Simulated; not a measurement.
# Is Ti-Ag-Ti stack of (100) layers a stable metal?, part 2 of 3

The plan: relax Ti-Ag-Ti stack of (100) layers, check its phonons, and, if the lattice is stable, compute its Eliashberg function and ρ(T).

DFT PBEsol, scalar-relativistic, plane waves, PAW; PAW set soft_1.

So far: The starting structure; Relaxing cell and atoms; Relaxing tightly for phonons.

### Step 4. Lattice stability: q 2×2×1, k 6×6×1

Before any scattering is computed, the phonons show whether the structure is a minimum.

File input.yaml:

```yaml
crystal:
  lattice:
    - [2.6664120639, 0.0, 0.0]
    - [0.0, 2.6664120639, 0.0]
    - [0.0, 0.0, 31.9799998756]
  atoms:
    - { symbol: Ti, position: [0.0, 0.0, 0.1683364291] }
    - { symbol: Ag, position: [0.5, 0.5, 0.2359287064] }
    - { symbol: Ti, position: [0.0, 0.0, 0.3035209836] }
  periodic: [true, true, false]
kpoints:
  mp_grid: { grid: [6, 6, 1] }
hamiltonian:
  xc: pbesol
  pseudopotentials: { kind: paw, paw: { folder: soft_1 }, xc_functional: pbe }
scf:
  occupations: { method: methfessel_paxton, width: 0.2 }
output:
  eigenvalues: true
phonons:
  method: dfpt
  qmesh: [2, 2, 1]
  temperatures: { t_max: 1000, t_step: 50 }
  qpath:
    path: [[0.0, 0.0, 0.0], [0.0, 0.5, 0.0], [0.5, 0.5, 0.0], [0.0, 0.0, 0.0]]
    npoints: 10
```

Launch:

```sh
> dft run input.yaml --threads 4 --pin off --max-ram 12288MiB --backend cpu --events-out ev --progress --plain --runs-dir out
```

Numbers of over 12 decimals in the logs are rounded to 6 here.

What it wrote:

```text
Warning: crystal.symmetry: narrowed to the stabiliser of the run's FFT grids — unitary ops 16 → 8. A phonons.method: dfpt run fills in the rows of the dynamical matrix that it does not solve by its symmetry operations, which is exact only for operations that map its FFT grids onto themselves: filled in by any other, the frequencies could depend on the order in which like atoms are typed, or, by more than the grids' own error, on where the crystal sits among the grids' points. Excluded: 8 operations. The run can therefore solve more perturbations, solve them on more k-points, or both, and cost more. [rest of the remark cut]
[...]
Crystal: 3 atoms, lattice volume = 227.370 Å³
Basis set: ecut = 420 eV, 4455 PW (Γ), exchange–correlation on 36×36×432 points (8 copies of the dense FFT grid, shifted against one another)
Bands: 26, of which v1, the nominal top of the filled ones, is band 22 counted from 1 (21 counted from 0)
Symmetry: 16 space group operations
k-points: 10 of 36 (irreducible under 8 space group operations)
[...]
SCF iter   1: F=—  HF=-12470.735592 eV  |F-HF|=—  |Δ(HF+E_count)|=         —  Δρ=7.15e-2  dr2=2.04e1  ethr=3.10e-3  ⟨swp⟩=11.3  Hψ=1730  notcnv=0
[...]
SCF iter  15: F=-12467.665148 eV  HF=-12467.665148 eV  |F-HF|=1.20e-10  |Δ(HF+E_count)|=  5.64e-11  S|Δr|=    0.00e0  Δρ=9.62e-9  dr2=1.27e-13  ethr=1.00e-12  ⟨swp⟩=13.6  Hψ=1923  notcnv=0
SCF 1 converged in 15 iterations: F = -12467.665148 eV  dr2 = 1.27e-13
[...]
phonons: the bands overlap, so this run is a metal and interpolates without the dipole-dipole term. If the crystal is really an insulator or semiconductor, its LO-TO splitting is missing
NSCF: frozen V_eff on 10 k-points
WARN: eigensolver did not converge (k=1): 1 band(s) unlocked after 2 eigensolves, warm-restarted (20 sweeps on the last) at ethr=1.64e-12 eV (storage-precision floor; scheduled 1.00e-12 eV) (lowest unlocked band 25, counted from 0; max residual 5.12e-5 eV among the unlocked bands, 5.12e-5 eV over every band; other slots of this pass that fall short are told together in one closing line; warning suppressed until the next SCF loop or pass starts)
WARN: eigensolver did not converge in 3 slots of this pass, the one above among them; of largest residual over every band (k=9): 1 band(s) unlocked (lowest unlocked band 25, counted from 0; max residual 2.46e-4 eV among the unlocked bands, 2.46e-4 eV over every band); of lowest unlocked band (k=1): band 25
[...]
DFPT response loops at q = (0, 0, 0) (fractional): preconditioner auto → none (partly filled bands, converged f_vac=0.723); β = 0.50; Broyden in place of MSR1
[...]
SCF converged after 15 iterations
Stability not checked: this state was not tested for a lower state beside it, because cold or Methfessel-Paxton smearing, or corrected tetrahedra, fill the levels in a way that the test cannot read (fill_not_monotonic; see scf.lower_state_search)
Free energy (F): -12467.665148 eV
[...]
Internal energy: -12467.664364 eV  (E = F + TS)
E sigma→0 (E₀):  -12467.664952 eV
Entropy (-TS):   -0.000783 eV (-0.261 meV/atom)
Fermi energy:    -4.396246 eV
[...]
--- Band table (eV; the first three rows and the last of 10) ---
  k-point 0: bands = [... 18 lower, -7.8766, -6.2335, -5.4496, -5.3614, -4.5447, -4.4337, -3.9051, -1.9397]
  k-point 1: bands = [... 18 lower, -7.6611, -5.9806, -5.0381, -4.9319, -4.4127, -4.2104, -3.9849, -2.0750]
  k-point 2: bands = [... 18 lower, -5.9851, -5.5270, -5.1809, -4.4970, -4.1854, -3.4064, -2.9661, -2.0301]
  k-point 9: bands = [... 18 lower, -5.7330, -4.8215, -4.8215, -3.6065, -3.6065, -2.3241, -2.0651, 0.1928]
--- Phonons (Γ-DFPT): 6 representative perturbations + reference (Σ response iterations 31) ---
  ASR residual: 4.263e-5 → 0.000e0 eV/Å²; symmetrization residual: 1.490e-5 eV/Å²
  The last average, over the group as it would stand without the narrowing to the FFT grids, took up to 1.115e-6 eV/Å² of the zone centre's force constants
  ASR residual per site (eV/Å²): 2.27e-5 4.26e-5 2.32e-5
  Γ frequencies (cm⁻¹): 0.00 0.00 0.00 105.85 105.85 143.19 143.19 157.16 198.73
--- Phonons (arbitrary-q DFPT): 3 irreducible q on the 2×2×1 mesh ---
  q = [0.0000, 0.0000, 0.0000] (star 1, of the zone-centre solve; hermiticity 4.05e-6, symmetrization 1.24e-12, taken by the last average 1.51e-7): -0.00 0.00 0.00 105.85 105.85 143.19 143.19 157.16 198.73
  q = [0.0000, -0.5000, 0.0000] (star 2, 9 solved perturbations on 16 of 36 k-point pairs; hermiticity 5.32e-7, symmetrization 4.34e-10, taken by the last average 1.88e-7): -13.03 44.08 83.25 98.07 120.35 146.73 209.39 235.07 247.07
  q = [-0.5000, -0.5000, 0.0000] (star 1, 6 solved perturbations in 78 linear systems a pass and spin channel, the states on 16 of 36 k-point pairs; hermiticity 2.05e-6, symmetrization 3.74e-10, taken by the last average 5.88e-8): -114.10 92.14 116.86 225.64 225.64 265.53 265.53 275.60 275.60
  sum rule: each row above includes the acoustic sum rule's correction from the zone centre's row sums; it moved no ω² by more than (0.36 cm⁻¹)²
  mesh force constants: q→R imaginary residual 6.87e-18; ASR residual 4.263e-5 → 0.000e0 eV/Å²; symmetrization residual 5.329e-15 eV/Å²
  interpolated dispersion: 31 rows × 9 modes
  density of states and harmonic sums: on the 24×24×1 q-mesh, interpolated from the force constants of a 2×2×1 supercell (no non-analytic term)
  largest difference from the sums on the solved wave vectors: F 2.42e-1 eV, S 3.54e-4 and C_V 1.12e-4 eV/K
  zero-point energy: 0.083284 eV/cell   skipped modes (ω ≤ 0): 26, of them read as no rigid motion or as one in doubt: 23 (1.997e-1 modes/cell left out, lowest -114.10 cm⁻¹)   left out of the sums: 2.28e-2 of the cell's modes: C_V's classical limit lies that fraction below 3 k_B per atom; for a crystal, a wire or a layer, F and S can be off by more, and a phonons.interpolated_qmesh denser along its periods is the remedy for the sampling
```

The job ended after 77 s (4 threads of Arm Neoverse V1, shared host; peak memory 0.85 GiB).

The column dr2 measures how far the density is from self-consistency, as an energy; F and HF (Harris–Foulkes) agree once it is small.

This step gave:

* share of imaginary modes in the plain interpolation between solved wavevectors: 0.0212
* highest frequency, solved or plainly interpolated: 275.6 cm⁻¹

Solved on the 2×2×1 mesh alone; all other wavevectors are interpolated. Phonon branches along the path, in cm⁻¹:

| point | branch 1 | branch 2 | branch 3 | branch 4 | branch 5 | branch 6 | branch 7 | branch 8 | branch 9 |
| --- | --- | --- | --- | --- | --- | --- | --- | --- | --- |
| Γ | 0 | 0 | 0 | 106 | 106 | 143 | 143 | 157 | 199 |
| X | -13 | 44 | 83 | 98 | 120 | 147 | 209 | 235 | 247 |
| M | -114 | 92 | 117 | 226 | 226 | 266 | 266 | 276 | 276 |
| Γ | 0 | 0 | 0 | 106 | 106 | 143 | 143 | 157 | 199 |

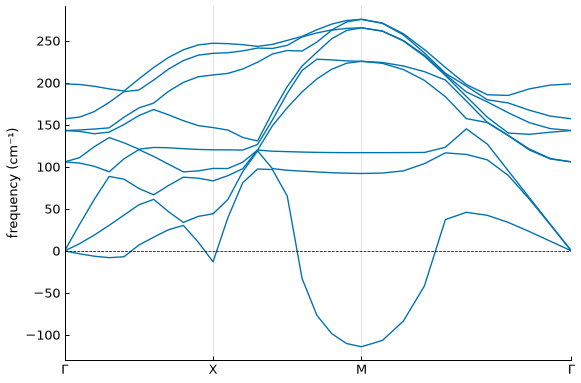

Phonon branches along the path.

Lowest modes at the softest wavevector of the mesh. Modes at q = (0.500, 0.500, 0.000), with each element's share of the kinetic energy (negative means imaginary):

| mode | frequency (cm⁻¹) | Ti % | Ag % |
| --- | --- | --- | --- |
| 1 | -114.1 | 100 | 0 |
| 2 | 92.1 | 0 | 100 |
| 3 | 116.9 | 100 | 0 |
| 4 | 225.6 | 3 | 97 |
| 5 | 225.6 | 3 | 97 |
| 6 | 265.5 | 100 | 0 |

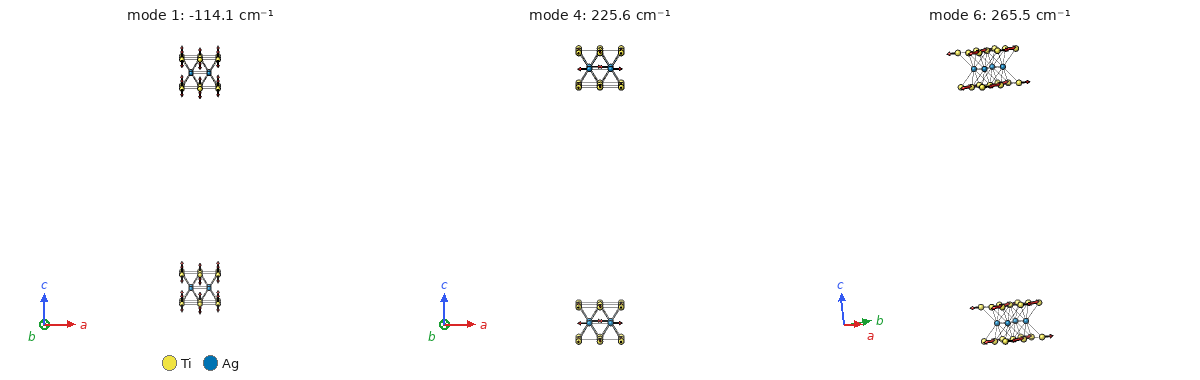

Displacement patterns of modes 1, 4 and 6 at q = (0.500, 0.500, 0.000); arrows are exaggerated. 2×2×2 cells are drawn. Some periodic images of atoms are drawn too.

Among the solved wavevectors the lowest mode, translations apart, is -114 cm⁻¹, imaginary.

### Step 5. Lattice stability: q 3×3×1, k 9×9×1

An imaginary mode on so few k-points may come from the sampling, so the phonons are repeated with another q and k mesh.

input.yaml, as its differences from that of step 4:

```diff
@@ -11,3 +11,3 @@
 kpoints:
-  mp_grid: { grid: [6, 6, 1] }
+  mp_grid: { grid: [9, 9, 1] }
 hamiltonian:
@@ -21,3 +21,3 @@
   method: dfpt
-  qmesh: [2, 2, 1]
+  qmesh: [3, 3, 1]
   temperatures: { t_max: 1000, t_step: 50 }
```

What it wrote:

```text
[...]
Crystal: 3 atoms, lattice volume = 227.370 Å³
Basis set: ecut = 420 eV, 4455 PW (Γ), exchange–correlation on 36×36×432 points (8 copies of the dense FFT grid, shifted against one another)
Bands: 26, of which v1, the nominal top of the filled ones, is band 22 counted from 1 (21 counted from 0)
Symmetry: 16 space group operations
k-points: 15 of 81 (irreducible under 8 space group operations)
[...]
SCF iter   1: F=—  HF=-12470.727473 eV  |F-HF|=—  |Δ(HF+E_count)|=         —  Δρ=7.06e-2  dr2=1.94e1  ethr=3.10e-3  ⟨swp⟩=10.9  Hψ=2601  notcnv=0
[...]
SCF iter  14: F=-12467.661484 eV  HF=-12467.661484 eV  |F-HF|=4.69e-10  |Δ(HF+E_count)|=  8.91e-10  S|Δr|=    0.00e0  Δρ=4.79e-8  dr2=5.69e-12  ethr=1.00e-12  ⟨swp⟩=12.5  Hψ=3380  notcnv=0
SCF 1 converged in 14 iterations: F = -12467.661484 eV  dr2 = 5.69e-12
[...]
SCF converged after 14 iterations
[...]
Free energy (F): -12467.661484 eV
[...]
Internal energy: -12467.644978 eV  (E = F + TS)
E sigma→0 (E₀):  -12467.657357 eV
Entropy (-TS):   -0.016506 eV (-5.502 meV/atom)
Fermi energy:    -4.411212 eV
[...]
--- Band table (eV; the first three rows and the last of 15) ---
  k-point 0: bands = [... 18 lower, -8.0285, -6.2780, -5.4766, -5.3888, -4.5474, -4.4355, -3.9573, -1.9404]
  k-point 1: bands = [... 18 lower, -8.1667, -6.1473, -5.2737, -5.1929, -4.3979, -4.3365, -4.0768, -2.0328]
  k-point 2: bands = [... 18 lower, -7.1908, -5.8690, -4.8629, -4.6989, -4.6181, -4.0335, -3.7079, -2.0647]
  k-point 14: bands = [... 18 lower, -5.7543, -4.9831, -4.6928, -3.7041, -3.5724, -2.3386, -2.2114, -0.5202]
[...]
ASR residual: 3.325e-5 → 0.000e0 eV/Å²; symmetrization residual: 1.956e-5 eV/Å²
[...]
ASR residual per site (eV/Å²): 3.19e-5 2.46e-5 3.32e-5
  Γ frequencies (cm⁻¹): 0.00 0.00 0.00 103.15 103.15 138.81 138.81 154.55 199.43
--- Phonons (arbitrary-q DFPT): 3 irreducible q on the 3×3×1 mesh ---
[...]
interpolated dispersion: 31 rows × 9 modes
[...]
```

Elapsed: 2.9 min, on 4 threads; peak memory 1.5 GiB.

Numbers from this step:

- share of imaginary modes in the plain interpolation between solved wavevectors: 0.0262
- highest frequency, solved or plainly interpolated: 243 cm⁻¹

Solved on the 3×3×1 mesh alone; all other wavevectors are interpolated. Phonon branches along the path, in cm⁻¹:

| point | branch 1 | branch 2 | branch 3 | branch 4 | branch 5 | branch 6 | branch 7 | branch 8 | branch 9 |
| --- | --- | --- | --- | --- | --- | --- | --- | --- | --- |
| Γ | 0 | 0 | 0 | 103 | 103 | 139 | 139 | 154 | 199 |
| X | 34 | 68 | 80 | 104 | 116 | 153 | 176 | 206 | 243 |
| M | -144 | 100 | 125 | 215 | 215 | 224 | 224 | 238 | 238 |
| Γ | 0 | 0 | 0 | 103 | 103 | 139 | 139 | 154 | 199 |

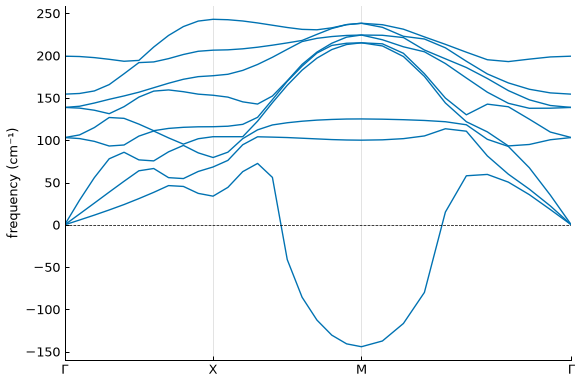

Phonon branches along the path.

Lowest modes at the softest wavevector of the mesh. The modes at q = (0.333, -0.333, 0.000) (shares of kinetic energy by element, %) (negative means imaginary):

| mode | frequency (cm⁻¹) | Ti % | Ag % |
| --- | --- | --- | --- |
| 1 | -62.9 | 96 | 4 |
| 2 | 107.1 | 8 | 92 |
| 3 | 123.0 | 92 | 8 |
| 4 | 165.6 | 88 | 12 |
| 5 | 169.4 | 100 | 0 |
| 6 | 201.5 | 12 | 88 |

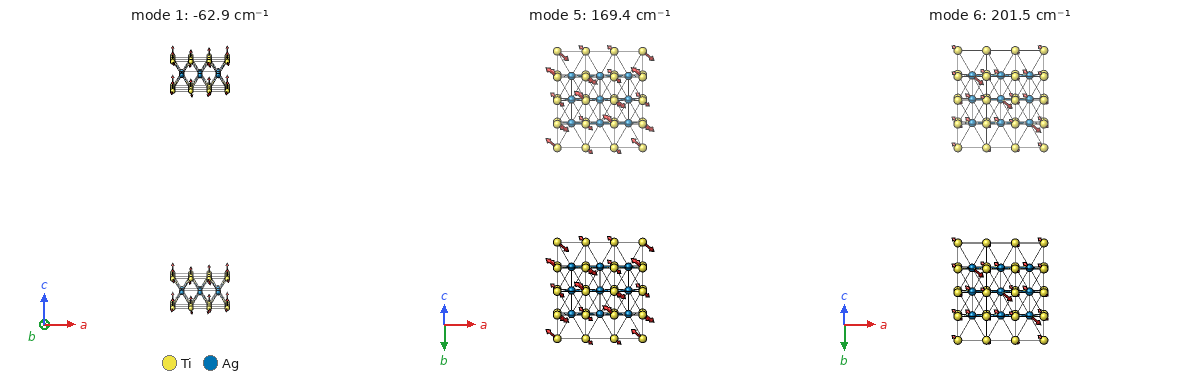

Displacement patterns of modes 1, 5 and 6 at q = (0.333, -0.333, 0.000); arrows are exaggerated. 3×3×2 cells are drawn. Some periodic images of atoms are drawn too.

The modes has structure finer than the step of the table below, so its rows give means over 25 cm⁻¹, whole bins alone (the curve runs from -152 to 260 cm⁻¹). Peaks (cm⁻¹: height): Ag 60.1: 0.0142, 104.2: 0.0521, 137.9: 0.016, 200.2: 0.0217, 231.3: 0.0244; Ti 62.7: 0.0351, 119.8: 0.0554, 145.7: 0.0417, 195.0: 0.0456.

Phonopy on the run's constants, 21x21x1 mesh, Gaussian sigma 2.9 cm⁻¹. The modes by wavenumber; means over each step; values in 1/cm⁻¹/cell:

| wavenumber (cm⁻¹) | Ag | Ti |
| --- | --- | --- |
| -125 | 0 | 0.00225 |
| -100 | 7.5e-6 | 0.00197 |
| -75 | 2.7e-5 | 0.00219 |
| -50 | 4.0e-5 | 8.9e-4 |
| -25 | 8.2e-5 | 0.00135 |
| 0 | 6.1e-4 | 7.3e-4 |
| 25 | 0.00383 | 0.00516 |
| 50 | 0.00856 | 0.0165 |
| 75 | 0.00684 | 0.0174 |
| 100 | 0.0265 | 0.0277 |
| 125 | 0.0126 | 0.0375 |
| 150 | 0.0114 | 0.0374 |
| 175 | 0.00919 | 0.0261 |
| 200 | 0.0188 | 0.0405 |
| 225 | 0.0181 | 0.0210 |

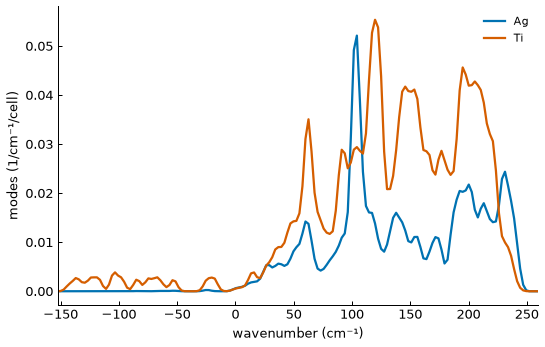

Modes against wavenumber.

(Continued in part 3 of 3.)

[Logs are printed without paths, hosts, clocks, repeated set-up lines and the standing remarks that a program may print on its own settings, such as how far it seeks lower states.]

[Hosts, paths, dates, database ids (printed as entryN), source tags and the programs' standing remarks are cut or masked in the printed files.]
